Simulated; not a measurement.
# Simulated STM of Nb(100)-p(2x2)-C, top site, part 2 of 3

What would an STM show on Nb(100)-p(2x2)-C, top site at several biases?

Plane-wave DFT, LDA, built-in PAW (the session's first sound run).

So far, work function, upper face (eV): step 2 (relaxation) 5.18.

## 3. Band densities for the images

This step: plane-wave DFT, LDA, built-in PAW; Tersoff-Hamann images.

In the Tersoff-Hamann model the current follows the density of the states between the Fermi level and the bias, at the tip's place. That density is a faint tail, so the mesh is dense, empty bands are added and converged tightly, and narrow windows give the spectrum.

input.yaml reads:

```yaml
crystal:
  lattice:
    - [6.6, 0.0, 0.0]
    - [0.0, 6.6, 0.0]
    - [0.0, 0.0, 26.0475293665]
  atoms:
    - { symbol: Nb, position: [0.0, 0.0, 0.3263265349] }
    - { symbol: Nb, position: [0.0, 0.5, 0.3263265349] }
    - { symbol: Nb, position: [0.5, 0.0, 0.3263265349] }
    - { symbol: Nb, position: [0.5, 0.5, 0.3263265349] }
    - { symbol: Nb, position: [0.25, 0.25, 0.389672274] }
    - { symbol: Nb, position: [0.25, 0.75, 0.389672274] }
    - { symbol: Nb, position: [0.75, 0.25, 0.389672274] }
    - { symbol: Nb, position: [0.75, 0.75, 0.389672274] }
    - { symbol: Nb, position: [0.0, 0.0, 0.4503270678] }
    - { symbol: Nb, position: [0.0, 0.5, 0.4501868149] }
    - { symbol: Nb, position: [0.5, 0.0, 0.4501868149] }
    - { symbol: Nb, position: [0.5, 0.5, 0.4492883322] }
    - { symbol: Nb, position: [0.2541248182, 0.2541248182, 0.5126989208] }
    - { symbol: Nb, position: [0.2541248182, 0.7458751818, 0.5126989208] }
    - { symbol: Nb, position: [0.7458751818, 0.2541248182, 0.5126989208] }
    - { symbol: Nb, position: [0.7458751818, 0.7458751818, 0.5126989208] }
    - { symbol: Nb, position: [0.0, 0.0, 0.5719739202] }
    - { symbol: Nb, position: [0.0, 0.5, 0.56886083] }
    - { symbol: Nb, position: [0.5, 0.0, 0.56886083] }
    - { symbol: Nb, position: [0.5, 0.5, 0.5637051091] }
    - { symbol: C, position: [0.0, 0.0, 0.6410777593] }
kpoints:
  mp_grid: { grid: [10, 10, 1] }
hamiltonian:
  xc: lda
scf:
  occupations: { method: fermi_dirac, width: 0.05 }
  convergence: { dr2_threshold: 1.0e-09 }
  n_extra_bands: 39
efield:
  axis: 3
  dipole_correction: true
  ramp_position: 0.97
  ramp_width: 0.06
output:
  band_densities:
    - { e_range: [-0.3, 0] }
    - { e_range: [-1.0, 0] }
    - { e_range: [-2.0, 0] }
    - { e_range: [0, 0.3] }
    - { e_range: [0, 1.0] }
    - { e_range: [0, 2.0] }
    - { e_range: [-2.0, -1.8] }
    - { e_range: [-1.8, -1.6] }
    - { e_range: [-1.6, -1.4] }
    - { e_range: [-1.4, -1.2] }
    - { e_range: [-1.2, -1.0] }
    - { e_range: [-1.0, -0.8] }
    - { e_range: [-0.8, -0.6] }
    - { e_range: [-0.6, -0.4] }
    - { e_range: [-0.4, -0.2] }
    - { e_range: [-0.2, 0.0] }
    - { e_range: [0.0, 0.2] }
    - { e_range: [0.2, 0.4] }
    - { e_range: [0.4, 0.6] }
    - { e_range: [0.6, 0.8] }
    - { e_range: [0.8, 1.0] }
    - { e_range: [1.0, 1.2] }
    - { e_range: [1.2, 1.4] }
    - { e_range: [1.4, 1.6] }
    - { e_range: [1.6, 1.8] }
    - { e_range: [1.8, 2.0] }
  band_residual_tolerance: 0.0001
  dos: { projected: true, e_range: [-5, 4] }
  write_potential: true
  write_density: true
  volumetric_format: npy
```

Started as:

```console
> dft run input.yaml --threads 4 --pin off --max-ram 6144MiB --backend cpu --events-out ev --progress --plain --runs-dir out
```

Numbers of over 12 decimals in the logs are rounded to 6 here.

What it wrote:

```text
[...]
Crystal: 21 atoms, lattice volume = 1134.630 Å³
Basis set: ecut = 420 eV, 22071 PW (Γ)
Bands: 171, of which v1, the nominal top of the filled ones, is band 132 counted from 1 (131 counted from 0)
Symmetry: 8 space group operations
[...]
k-points: 21 of 100
[...]
SCF iter   1: F=—  HF=-89075.670618 eV  |F-HF|=—  |Δ(HF+E_count)|=         —  Δρ=9.86e-3  dr2=1.32e1  ethr=1.77e-3  p=-0.390 e·Å  D=-6.22e-2 V/Å  ΔV_dip=1.62 eV  dr2_dipole=1.86e0  V_vac-E_F(+/−)=5.91/4.29 eV  ⟨swp⟩=9.2  Hψ=16874  notcnv=0  defer=213
[...]
SCF iter  12: F=-89075.243618 eV  HF=-89075.243618 eV  |F-HF|=1.46e-11  |Δ(HF+E_count)|=  3.35e-10  Δρ=6.02e-8  dr2=1.26e-10  ethr=1.00e-12  p=-0.291 e·Å  D=-4.64e-2 V/Å  ΔV_dip=1.21 eV  dr2_dipole=1.07e-11  V_vac-E_F(+/−)=5.19/3.98 eV  ⟨swp⟩=2.1  Hψ=6204  notcnv=0
SCF 1 converged in 12 iterations: F = -89075.243618 eV  dr2 = 1.26e-10
[...]
NSCF: frozen V_eff on 15 k-points
efield: sawtooth ramp at fractional position 0.9700 (kept from the solve that this one continues, or follows in the run), width 0.0600; the density the first Hamiltonian is built on has a dipole p = -0.291 e·Å; the dipole correction subtracts the counter field D = -4.64e-2 V/Å, which shifts the + side's vacuum level by +1.21 eV against the − side's; the planar-averaged density in the ramp window peaks in size at 4.2e-7 e/Å³
WARN: The input density's exchange-correlation potential varies sharply where the density is thin. Do not read a vacuum level from v_tot or v_xc, or from such a field of the output density. On a cell that repeats whose density bears no net charge and no dipole along the vacuum's axis use v_es (v_loc + v_h of the components); under efield.dipole_correction with no amplitude use v_es + v_field, which holds any external [...]
SCF converged after 12 iterations
the last check of whether an eigenvalue changes by more than its tolerance under the output density was not made (no_room)
Free energy (F): -89075.243618 eV
[...]
Internal energy: -89075.041524 eV  (E = F + TS)
E sigma→0 (E₀):  -89075.142571 eV
Entropy (-TS):   -0.202094 eV (-9.624 meV/atom)
Fermi energy:    2.645273 eV
Dipole field:    D = -0.046440 V/Å  (p = -0.291197 e·Å, saw-weighted, corrected)
Work function:   Φ+ = 5.1854 eV   Φ− = 3.9758 eV
[...]
--- Band table (eV; the first three rows and the last of 21) ---
  k-point 0: bands = [... 128 lower, 2.7528, 2.7888, 2.8535, 2.8535, 2.9337, 2.9337, 3.0645, 3.0645, ... 35 higher]
  k-point 1: bands = [... 128 lower, 2.6569, 2.7001, 2.8198, 2.8261, 2.9090, 2.9523, 3.0091, 3.0547, ... 35 higher]
  k-point 2: bands = [... 128 lower, 2.5578, 2.5603, 2.7116, 2.7540, 2.8413, 2.9977, 3.0382, 3.1503, ... 35 higher]
  k-point 20: bands = [... 128 lower, 1.9049, 1.9049, 1.9100, 1.9767, 2.1263, 2.1263, 2.1684, 2.9037, ... 35 higher]
--- Band densities, each state counted as filled ---
  window                                       electrons  max residual (eV)  cut levels
  e_range: [-0.3, 0]                            7.940000             4.4e-6           0
  e_range: [-1, 0]                             28.060000             4.4e-6           0
  e_range: [-2, 0]                             57.900000             4.4e-6           0
  e_range: [0, 0.3]                             7.320000             3.8e-5           0
  e_range: [0, 1]                              24.360000             3.8e-5           0
  e_range: [0, 2]                              45.420000             3.8e-5           0
  e_range: [-2, -1.8]                           3.660000             1.5e-6           0
  e_range: [-1.8, -1.6]                         6.760000             1.6e-6           0
  e_range: [-1.6, -1.4]                         6.620000             1.5e-6           0
  e_range: [-1.4, -1.2]                         6.700000             1.9e-6           0
  e_range: [-1.2, -1]                           6.100000             1.8e-6           0
  e_range: [-1, -0.8]                           4.880000             1.4e-6           0
  e_range: [-0.8, -0.6]                         5.960000             1.6e-6           0
  e_range: [-0.6, -0.4]                         6.380000             1.4e-6           0
  e_range: [-0.4, -0.2]                         5.540000             1.6e-6           0
  e_range: [-0.2, 0]                            5.300000             4.4e-6           0
  e_range: [0, 0.2]                             5.000000             3.0e-5           0
  e_range: [0.2, 0.4]                           4.960000             3.8e-5           0
  e_range: [0.4, 0.6]                           6.040000             3.5e-5           0
  e_range: [0.6, 0.8]                           4.520000             3.3e-5           0
  e_range: [0.8, 1]                             3.840000             3.5e-5           0
  e_range: [1, 1.2]                             4.560000             3.6e-5           0
  e_range: [1.2, 1.4]                           2.820000             3.6e-5           0
  e_range: [1.4, 1.6]                           4.340000             3.4e-5           0
  e_range: [1.6, 1.8]                           4.620000             3.3e-5           0
  e_range: [1.8, 2]                             4.720000             3.4e-5           0
```

Elapsed: 5.7 min, on 4 threads of Arm Neoverse V2, shared host; peak memory 5.1 GiB; 22 min of CPU time.

Numbers from this step:

| Quantity | Value |
| --- | --- |
| energy at zero smearing | -89075.1426 eV |
| work function, upper face | 5.185 eV |
| work function, lower face | 3.976 eV |
| dipole along the normal | -0.2912 e·Å |
| decay constant at -0.3 V | 1.339 Å⁻¹ |
| decay constant at -1 V | 1.329 Å⁻¹ |
| decay constant at -2 V | 1.352 Å⁻¹ |
| decay constant at +0.3 V | 1.304 Å⁻¹ |
| decay constant at +1 V | 1.233 Å⁻¹ |
| decay constant at +2 V | 1.100 Å⁻¹ |
| step between the vacuum levels | 1.210 eV |

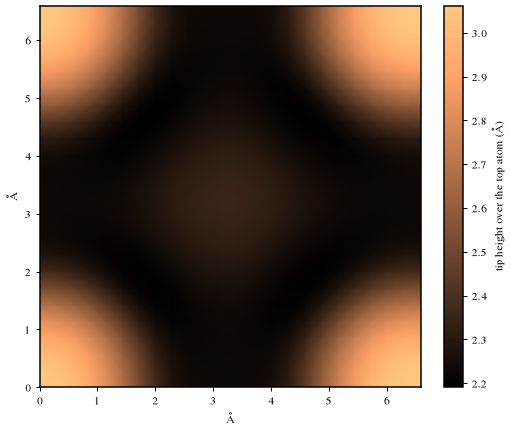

Tip height over the top atom over a1 and a2. Constant current at the density 3.143e-04 e/Å^3, sample bias +2 V. The cell is repeated, with its origin at the lower left corner.

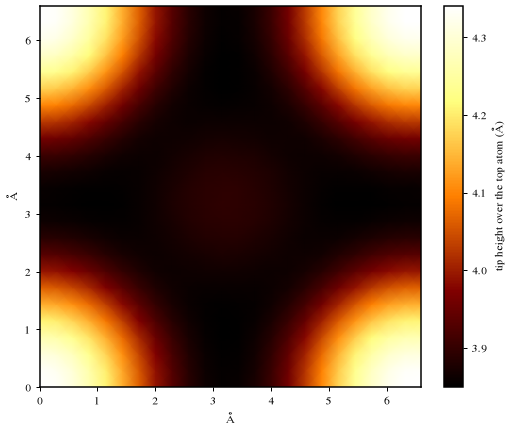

Tip height over the top atom over a1 and a2. Constant current at the density 1.121e-05 e/Å^3, sample bias +2 V. The cell is repeated, with its origin at the lower left corner.

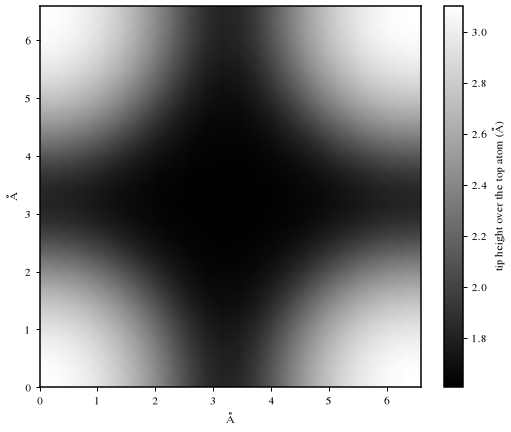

Tip height over the top atom over a1 and a2. Constant current at the density 1.358e-04 e/Å^3, sample bias -2 V. The cell is repeated, with its origin at the lower left corner.

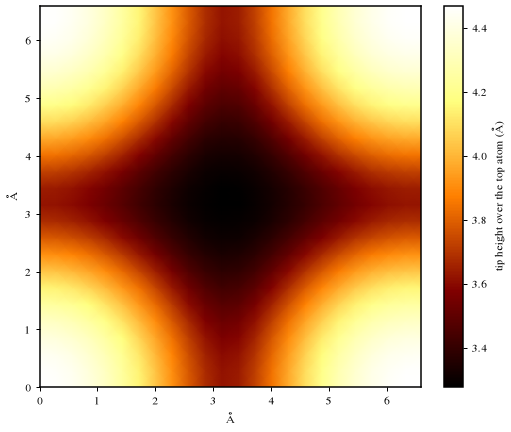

Tip height over the top atom over a1 and a2. Constant current at the density 2.277e-06 e/Å^3, sample bias -2 V. The cell is repeated, with its origin at the lower left corner.

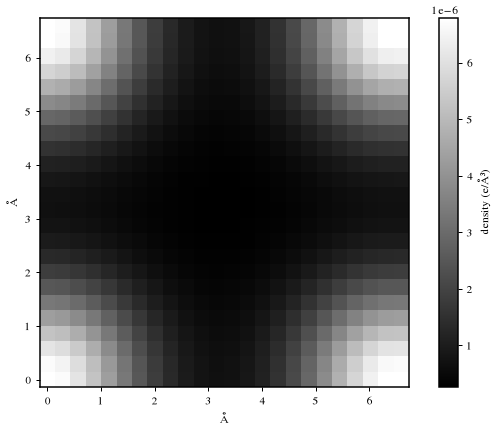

Density over a1 and a2. Constant height 4 Å over the top atom, sample bias -1 V. The cell is repeated, with its origin at the lower left corner.

Table of local density of states 4 A over the top atom by energy, zero at the Fermi level; values in e/(Å³ eV):

| energy (eV) | mean over the cell | over C (atom 21) | over Nb (atom 17) |
| --- | --- | --- | --- |
| -1.90 | 1.6e-7 | 5.4e-7 | 5.4e-7 |
| -1.70 | 1.8e-7 | 5.4e-7 | 5.4e-7 |
| -1.50 | 3.9e-7 | 1.2e-6 | 1.2e-6 |
| -1.30 | 1.1e-6 | 3.7e-6 | 3.7e-6 |
| -1.10 | 1.2e-6 | 5.4e-6 | 5.4e-6 |
| -0.90 | 1.5e-6 | 6.1e-6 | 6.1e-6 |
| -0.70 | 2.7e-6 | 1.2e-5 | 1.2e-5 |
| -0.50 | 1.9e-6 | 8.2e-6 | 8.2e-6 |
| -0.30 | 1.3e-6 | 4.5e-6 | 4.5e-6 |
| -0.10 | 8.9e-7 | 4.0e-6 | 4.0e-6 |
| 0.10 | 1.3e-6 | 6.8e-6 | 6.8e-6 |
| 0.30 | 3.0e-6 | 1.6e-5 | 1.6e-5 |
| 0.50 | 4.0e-6 | 2.1e-5 | 2.1e-5 |
| 0.70 | 2.4e-6 | 9.9e-6 | 9.9e-6 |
| 0.90 | 3.1e-6 | 1.1e-5 | 1.1e-5 |
| 1.10 | 1.1e-5 | 3.7e-5 | 3.7e-5 |
| 1.30 | 7.2e-6 | 1.2e-5 | 1.2e-5 |
| 1.50 | 8.9e-6 | 1.0e-5 | 1.0e-5 |
| 1.70 | 6.3e-6 | 6.1e-6 | 6.1e-6 |
| 1.90 | 8.8e-6 | 4.3e-6 | 4.3e-6 |

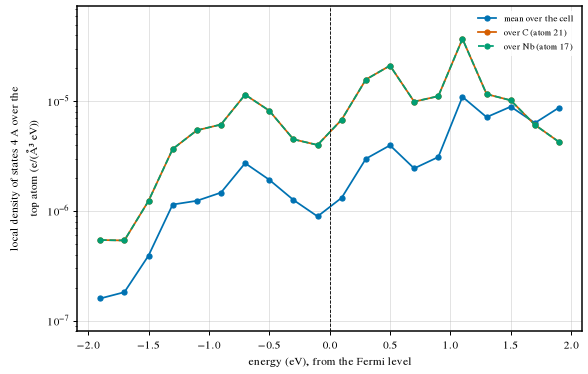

Local density of states 4 A over the top atom against energy.

States from -1 to 0 eV. Table of planar mean of the window's density by height over the top atom:

| height over the top atom (Å) | planar mean of the window's density (e/Å³) |
| --- | --- |
| 1.50 | 0.00133 |
| 1.75 | 6.8e-4 |
| 2.00 | 3.5e-4 |
| 2.25 | 1.8e-4 |
| 2.50 | 9.1e-5 |
| 2.75 | 4.7e-5 |
| 3.00 | 2.4e-5 |
| 3.25 | 1.2e-5 |
| 3.50 | 6.3e-6 |
| 3.75 | 3.2e-6 |
| 4.00 | 1.7e-6 |
| 4.25 | 8.5e-7 |
| 4.50 | 4.4e-7 |
| 4.75 | 2.3e-7 |
| 5.00 | 1.2e-7 |
| 5.25 | 6.1e-8 |
| 5.50 | 3.2e-8 |
| 5.75 | 1.7e-8 |
| 6.00 | 8.7e-9 |
| 6.25 | 4.5e-9 |
| 6.50 | 2.4e-9 |
| 6.75 | 1.3e-9 |
| 7.00 | 6.7e-10 |
| 7.25 | 3.8e-10 |

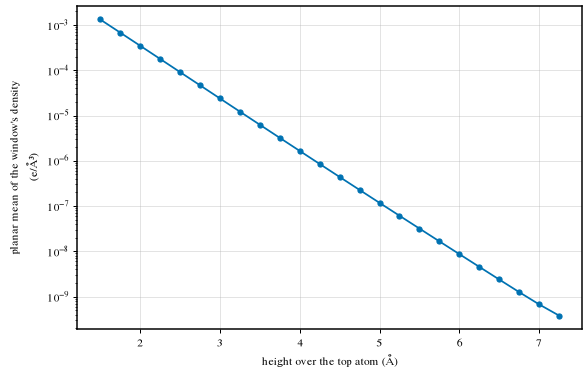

Planar mean of the window's density, plotted against height over the top atom.

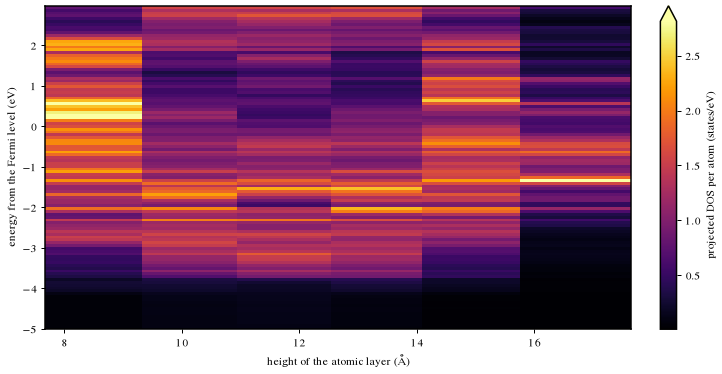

Projected DOS per atom over height of the atomic layer and energy from the Fermi level. Layers: Nb4 Nb4 Nb4 Nb4 Nb4 C from below.

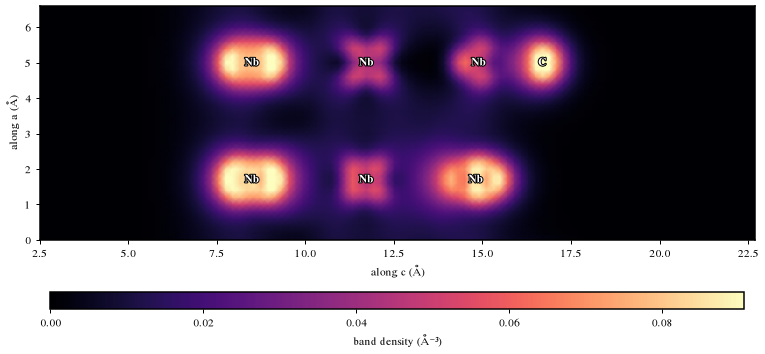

Band density in the ca plane at fractional y = 0.000, with atoms of Nb and C within 0.2 Å of it. The map starts off the cell's origin, so that atoms lie inside it. The far vacuum is left out of the map.

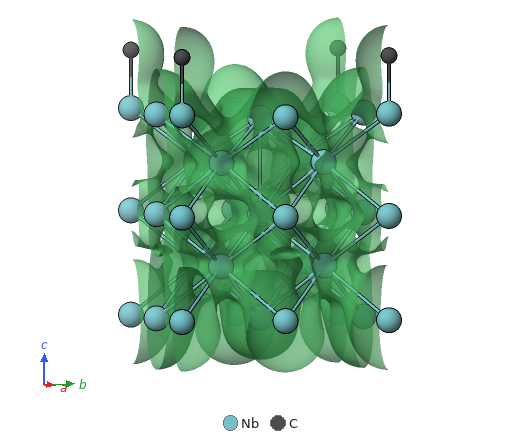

Surface of band density = 0.014 Å⁻³, which holds about 70 % of the integral of its size.

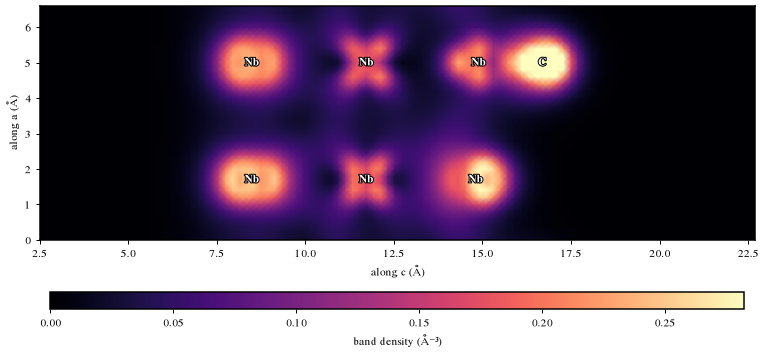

Band density in the ca plane at fractional y = 0.000, with atoms of Nb and C within 0.2 Å of it. The map starts off the cell's origin, so that atoms lie inside it. The far vacuum is left out of the map.

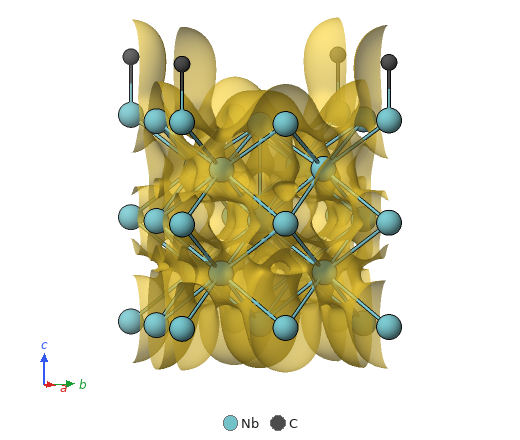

Surface of band density = 0.053 Å⁻³, which holds about 70 % of the integral of its size.

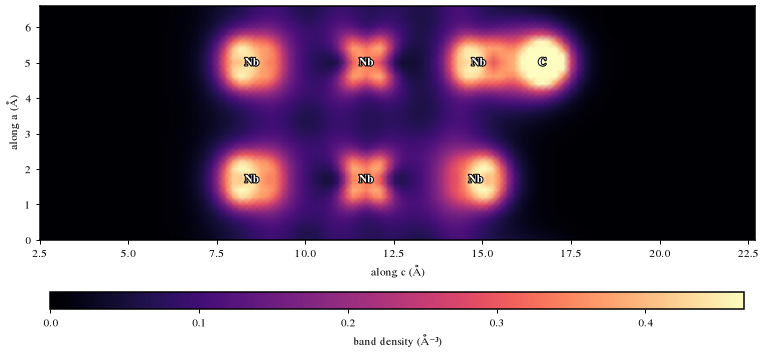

Band density in the ca plane at fractional y = 0.000, with atoms of Nb and C within 0.2 Å of it. The map starts off the cell's origin, so that atoms lie inside it. The far vacuum is left out of the map.

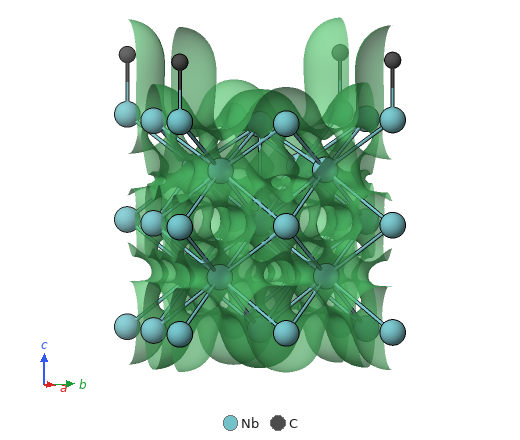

Surface of band density = 0.11 Å⁻³, which holds about 70 % of the integral of its size.

By hand: a state at energy E under a flat barrier decays with κ = 0.512 √(barrier in eV) Å⁻¹. For the window at +0.3 V the mean barrier is 5.19 − (+0.15) = 5.04 eV, so κ = 1.15 Å⁻¹ for states at the zone centre; the fit gives 1.30 Å⁻¹. It is larger, as for states with momentum along the surface, which decay faster.

Over the biases and setpoints the corrugation runs from 0.50 to 1.7 Å.

[end of part 2 of 3]

[Logs are printed without paths, hosts, clocks, repeated set-up lines and the standing remarks that a program may print on its own settings, such as how far it seeks lower states.]

[Hosts, paths, dates, database ids (printed as entryN), source tags and the programs' standing remarks are cut or masked in the printed files.]
